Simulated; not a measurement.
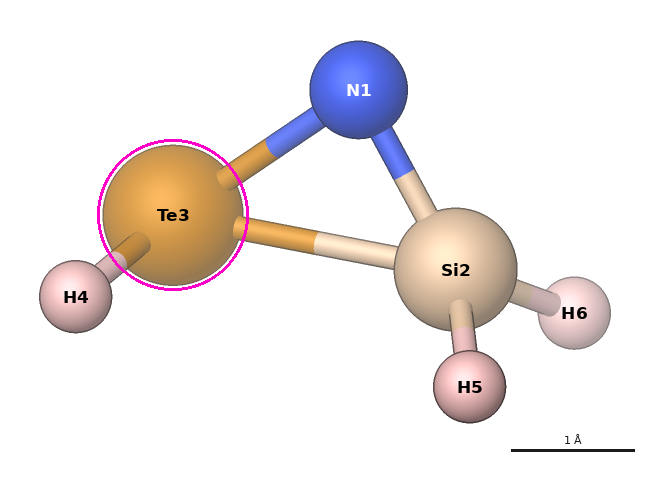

Orthographic view. Distant atoms are faded towards the background colour. The geometry was computed by an optimisation with PBE0-D4/def2-TZVP. No frequency run is at hand to confirm it as a minimum.

Name the neighbours of the circled atom.

The circled atom is Te3; it is bonded to N1, Si2, H4.

Of Te3 and H4, which is nearer the viewer?

H4; the bond to Te3 points away from the viewer, so it looks shorter than its 1.69 Å.

Which two atoms are farthest apart in space?

H4 and H6, 4.38 Å.

Which atom is nearest the viewer?

H5, 1.2 Å in front of the mean position.

Cost: the PBE0-D4/def2-TZVP run behind this (6 atoms in its input) took 24 s of wall time on 2 threads of Arm Neoverse V2. The host was shared with other jobs. The program was a development build.
